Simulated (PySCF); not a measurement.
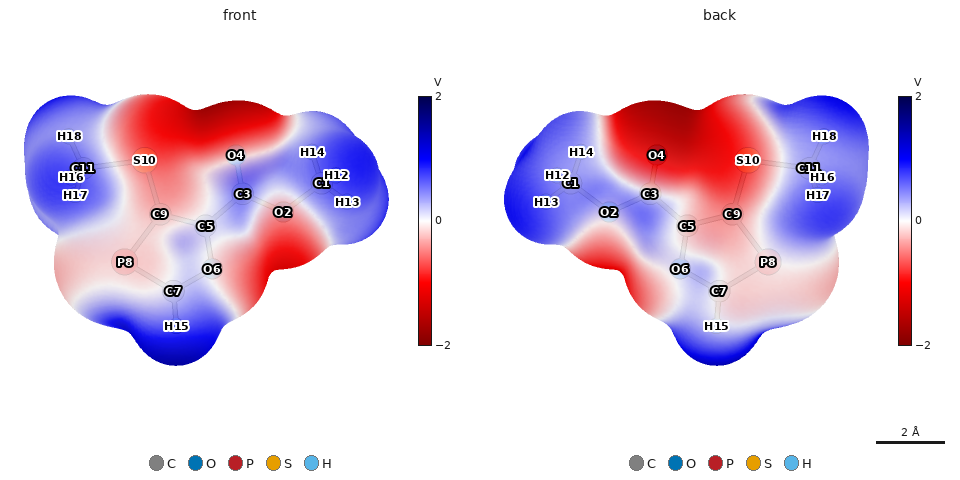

*C6H7O3PS (SMILES COC(=O)c1ocpc1SC). The electrostatic potential painted on the density surface at 0.002 e/bohr³, seen from the front and from behind; red is negative and blue positive.*

Geometry: GFN2-xTB.

The calculation used PySCF 2.14.0, PBE0/pcSseg-1, SCF density, gas phase, non-relativistic.

```yaml
atoms:
  - { symbol: C, position_ang: [-3.5881, -0.7419, -0.2846] }
  - { symbol: O, position_ang: [-2.4977, 0.1570, -0.1365] }
  - { symbol: C, position_ang: [-1.2767, -0.3781, -0.0296] }
  - { symbol: O, position_ang: [-1.0300, -1.5653, -0.0557] }
  - { symbol: C, position_ang: [-0.2283, 0.6179, 0.1224] }
  - { symbol: O, position_ang: [-0.4917, 1.9339, 0.1534] }
  - { symbol: C, position_ang: [0.6229, 2.6394, 0.3014] }
  - { symbol: P, position_ang: [2.0943, 1.7666, 0.4161] }
  - { symbol: C, position_ang: [1.1092, 0.2883, 0.2472] }
  - { symbol: S, position_ang: [1.6365, -1.3584, 0.2294] }
  - { symbol: C, position_ang: [3.4278, -1.0775, 0.4355] }
  - { symbol: H, position_ang: [-4.1717, -0.7432, 0.6373] }
  - { symbol: H, position_ang: [-4.2005, -0.3840, -1.1112] }
  - { symbol: H, position_ang: [-3.2167, -1.7477, -0.4891] }
  - { symbol: H, position_ang: [0.4909, 3.7080, 0.3354] }
  - { symbol: H, position_ang: [3.6111, -0.5703, 1.3789] }
  - { symbol: H, position_ang: [3.8012, -0.4837, -0.3946] }
  - { symbol: H, position_ang: [3.8986, -2.0548, 0.4384] }
```

Question: Describe the electrostatic potential map.

Answer: The most negative region (about −1.7 V, or −39 kcal/mol for a unit charge) lies over O4, the most positive (about +1.4 V, or +32 kcal/mol for a unit charge) over H15. O4 is a likely acceptor of a hydrogen bond.

Question: How polar is the molecule by this calculation?

Answer: Its dipole moment is 1.35 D.

Time and hardware: the PBE0/pcSseg-1 NMR shielding run behind this (18 atoms in its input) took 3.1 min of wall time on one thread (processor not recorded).
